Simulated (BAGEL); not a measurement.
# HF/6-31G(d) (density fitting with qzvpp-jkfit, spherical functions) run of CH4BNO2 (SMILES NB(O)C=O)

What is the vertical singlet–triplet gap of CH4BNO2 at HF/6-31G* (density fitting with qzvpp-jkfit, spherical functions)? 

The calculation is run with BAGEL 1.2.2.

1 further run of the same task is left out (set aside as unsound or not needed). Runs told in other sessions of the task aren't counted.

## 1. The molecule

CH4BNO2 has 9 atoms, charge 0, and is taken as a singlet. SMILES: `NB(O)C=O`. The shape is that of a PBE0-D4/def2-TZVP optimisation. This is one conformer, not always the lowest.

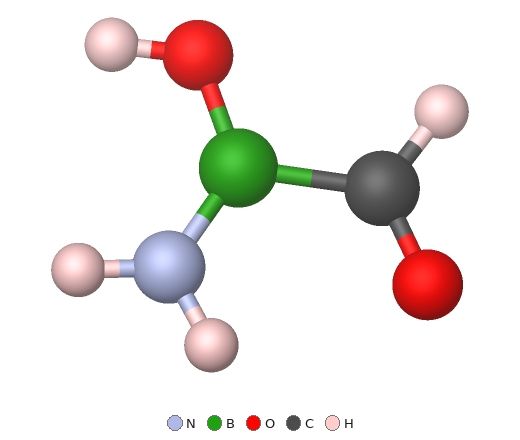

Viewed from a chosen angle; nitrogen light blue, boron green, oxygen red, carbon dark grey, hydrogen pink.

## 2. The energy at HF/6-31G(d) (density fitting with qzvpp-jkfit, spherical functions)

calc.json reads:

```json
{ "bagel" : [

{
  "title" : "molecule",
  "basis" : "6-31gs.json",
  "df_basis" : "qzvpp-jkfit",
  "angstrom" : "true",
  "geometry" : [
    { "atom" : "N", "xyz" : [       0.857700,       0.125300,      -0.929400 ] },
    { "atom" : "B", "xyz" : [      -0.002000,      -0.310300,       0.077200 ] },
    { "atom" : "O", "xyz" : [      -0.163100,      -1.589800,       0.527000 ] },
    { "atom" : "C", "xyz" : [      -0.900700,       0.815700,       0.784900 ] },
    { "atom" : "O", "xyz" : [      -0.838600,       1.980800,       0.462200 ] },
    { "atom" : "H", "xyz" : [       1.485000,      -0.442200,      -1.470700 ] },
    { "atom" : "H", "xyz" : [       0.870800,       1.106500,      -1.157600 ] },
    { "atom" : "H", "xyz" : [       0.382300,      -2.248400,       0.091800 ] },
    { "atom" : "H", "xyz" : [      -1.602800,       0.516100,       1.597600 ] }
  ]
},

{
  "title" : "hf"
},

{
  "title" : "print",
  "file" : "orbitals.molden",
  "orbitals" : "true"
}

]}
```

The basis set 6-31G* is read from a file made from the Basis Set Exchange's data (not shown).

Command:

```bash
BAGEL_NUM_THREADS=1 BAGEL calc.json > calc.out
```

The log of the run:

```text
* using 1 threads per process

  ===============================================================
  ===============================================================

  *** Geometry ***

  { "atom" : "N", "xyz" : [      1.620818,      0.236783,     -1.756311 ] },
  { "atom" : "B", "xyz" : [     -0.003779,     -0.586382,      0.145887 ] },
  { "atom" : "O", "xyz" : [     -0.308214,     -3.004287,      0.995886 ] },
  { "atom" : "C", "xyz" : [     -1.702076,      1.541450,      1.483246 ] },
  { "atom" : "O", "xyz" : [     -1.584724,      3.743170,      0.873431 ] },
  { "atom" : "H", "xyz" : [      2.806243,     -0.835637,     -2.779220 ] },
  { "atom" : "H", "xyz" : [      1.645574,      2.090982,     -2.187547 ] },
  { "atom" : "H", "xyz" : [      0.722442,     -4.248860,      0.173477 ] },
  { "atom" : "H", "xyz" : [     -3.028853,      0.975288,      3.019026 ] },

  Number of auxiliary basis functions:      453

  Since a DF basis is specified, we compute 2- and 3-index integrals:
    o Being stored without compression. Storage requirement is 0.022 GB

  Number of basis functions:       78
  Number of electrons      :       38

    * METHOD: MOLECULE                             0.16

  *** RHF ***

  === Nuclear Repulsion ===
   154.9015781389

      * DIIS with orbital gradients will be used.

  === RHF iteration (6-31gs.json) ===
      0       -268.78932760          0.02772327           0.03
      1       -268.99850219          0.01878802           0.03
      2       -269.12902062          0.00262313           0.03
      3       -269.13190383          0.00122137           0.03
      4       -269.13260701          0.00024792           0.03
      5       -269.13266895          0.00012558           0.03
      6       -269.13268706          0.00006037           0.03
      7       -269.13269179          0.00001600           0.03
      8       -269.13269195          0.00000559           0.03
      9       -269.13269197          0.00000228           0.03
     10       -269.13269197          0.00000112           0.03
     11       -269.13269197          0.00000026           0.03
     12       -269.13269197          0.00000013           0.03
     13       -269.13269197          0.00000006           0.03
     14       -269.13269197          0.00000002           0.03
     15       -269.13269197          0.00000001           0.03
    * SCF iteration converged.

    * Permanent dipole moment:
           (   -0.849416,     1.125864,     0.653323) a.u.

    * METHOD: HF                                   0.61

    * METHOD: PRINT                                0.01

  ===============================================================
```

Run time: 0.96 s. Hardware: 1 thread of Arm Neoverse V2, shared host.

## 3. The triplet at the same level

hf.json reads:

```json
{ "bagel": [

{
  "title": "molecule",
  "basis": "6-31gs.json",
  "df_basis": "qzvpp-jkfit",
  "angstrom": true,
  "geometry": [
    { "atom": "N", "xyz": [    0.857700,    0.125300,   -0.929400 ] },
    { "atom": "B", "xyz": [   -0.002000,   -0.310300,    0.077200 ] },
    { "atom": "O", "xyz": [   -0.163100,   -1.589800,    0.527000 ] },
    { "atom": "C", "xyz": [   -0.900700,    0.815700,    0.784900 ] },
    { "atom": "O", "xyz": [   -0.838600,    1.980800,    0.462200 ] },
    { "atom": "H", "xyz": [    1.485000,   -0.442200,   -1.470700 ] },
    { "atom": "H", "xyz": [    0.870800,    1.106500,   -1.157600 ] },
    { "atom": "H", "xyz": [    0.382300,   -2.248400,    0.091800 ] },
    { "atom": "H", "xyz": [   -1.602800,    0.516100,    1.597600 ] }
  ]
},
{
  "title": "uhf",
  "nopen": 2
},
{
  "title": "print",
  "file": "orbitals.molden",
  "orbitals": true
}

]}
```

The basis set 6-31G* is read from a file made from the Basis Set Exchange's data (not shown).

Command:

```bash
BAGEL_NUM_THREADS=1 BAGEL hf.json > hf.out
```

The log of the run:

```text
* using 1 threads per process

  ===============================================================
  ===============================================================

  *** Geometry ***

  { "atom" : "N", "xyz" : [      1.620818,      0.236783,     -1.756311 ] },
  { "atom" : "B", "xyz" : [     -0.003779,     -0.586382,      0.145887 ] },
  { "atom" : "O", "xyz" : [     -0.308214,     -3.004287,      0.995886 ] },
  { "atom" : "C", "xyz" : [     -1.702076,      1.541450,      1.483246 ] },
  { "atom" : "O", "xyz" : [     -1.584724,      3.743170,      0.873431 ] },
  { "atom" : "H", "xyz" : [      2.806243,     -0.835637,     -2.779220 ] },
  { "atom" : "H", "xyz" : [      1.645574,      2.090982,     -2.187547 ] },
  { "atom" : "H", "xyz" : [      0.722442,     -4.248860,      0.173477 ] },
  { "atom" : "H", "xyz" : [     -3.028853,      0.975288,      3.019026 ] },

  Number of auxiliary basis functions:      453

  Since a DF basis is specified, we compute 2- and 3-index integrals:
    o Being stored without compression. Storage requirement is 0.022 GB

  Number of basis functions:       78
  Number of electrons      :       38

    * METHOD: MOLECULE                             0.16

  *** Open-shell HF ***

  === Nuclear Repulsion ===
   154.9015781389

      * DIIS with orbital gradients will be used.

  === UHF iteration (6-31gs.json) ===
      0       -268.69128937          0.05068566           0.07
      1       -268.91947391          0.03268200           0.07
      2       -268.99151508          0.02099071           0.07
      3       -269.04340860          0.00351048           0.07
      4       -269.04951996          0.00242672           0.07
      5       -269.05468891          0.00140619           0.07
      6       -269.05686158          0.00042783           0.07
      7       -269.05696176          0.00020208           0.07
      8       -269.05700453          0.00011423           0.07
      9       -269.05702512          0.00006922           0.07
     10       -269.05703273          0.00002610           0.07
     11       -269.05703344          0.00001165           0.07
     12       -269.05703356          0.00000780           0.07
     13       -269.05703363          0.00000477           0.07
     14       -269.05703366          0.00000234           0.06
     15       -269.05703367          0.00000138           0.07
     16       -269.05703367          0.00000075           0.07
     17       -269.05703367          0.00000045           0.06
     18       -269.05703367          0.00000028           0.07
     19       -269.05703367          0.00000017           0.07
     20       -269.05703367          0.00000009           0.06
     21       -269.05703367          0.00000005           0.07
     22       -269.05703367          0.00000004           0.07
     23       -269.05703367          0.00000002           0.07
     24       -269.05703367          0.00000001           0.07
     25       -269.05703367          0.00000001           0.07
    * SCF iteration converged.

    * S^2 (UHF) is 2.0166

    * Permanent dipole moment:
           (   -0.684192,     0.497745,     0.616048) a.u.

    * METHOD: UHF                                  1.81

    * METHOD: PRINT                                0.01

  ===============================================================
```

It took 2.1 s on 1 thread of Arm Neoverse V2, shared host.

## 4. What came out

Level: HF/6-31G* (density fitting with qzvpp-jkfit, spherical functions).

| quantity | value |
| --- | --- |
| singlet: total energy | -269.13269 Eh |
| singlet: dipole moment | 3.95 D |
| singlet: HOMO energy | -10.71 eV |
| singlet: LUMO energy | 3.18 eV |
| singlet: HOMO–LUMO gap | 13.90 eV |
| triplet: total energy | -269.05703 Eh |
| triplet: dipole moment | 2.66 D |
| triplet: ⟨S²⟩ | 2.017 |
| vertical energy of the triplet above the singlet | 2.059 eV |

In words: At this shape the triplet lies 2.06 eV (199 kJ/mol) above the singlet.
